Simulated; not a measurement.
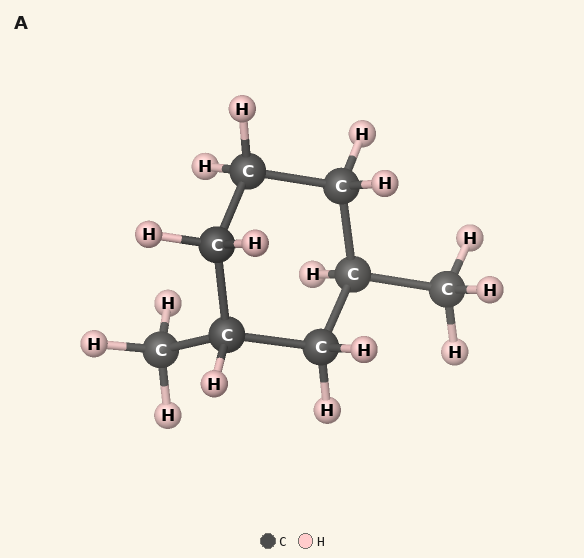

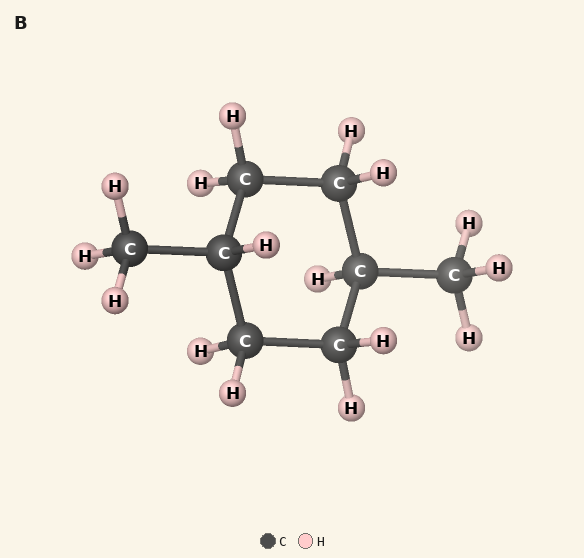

2 stationary structures of one formula. Geometries: PBE0-D4/def2-TZVP. Electronic energies: PBE0-D4/def2-TZVP, without zero-point energy. No frequency run is at hand to confirm each as a minimum.

Rank them by energy, lowest first.

B is lowest; A lies 0.077 eV above it. A is `C[C@@H]1CCC[C@@H](C)C1`, B is `C[C@H]1CC[C@H](C)CC1`.

Run times: of two timed runs behind this (PBE0-D4/def2-TZVP relaxation), the shorter took 13 s of wall time and the longer 35 s, on one NVIDIA H100 GPU, with 4 threads of AMD EPYC 7R13. Shared hosts and GPUs; development build.
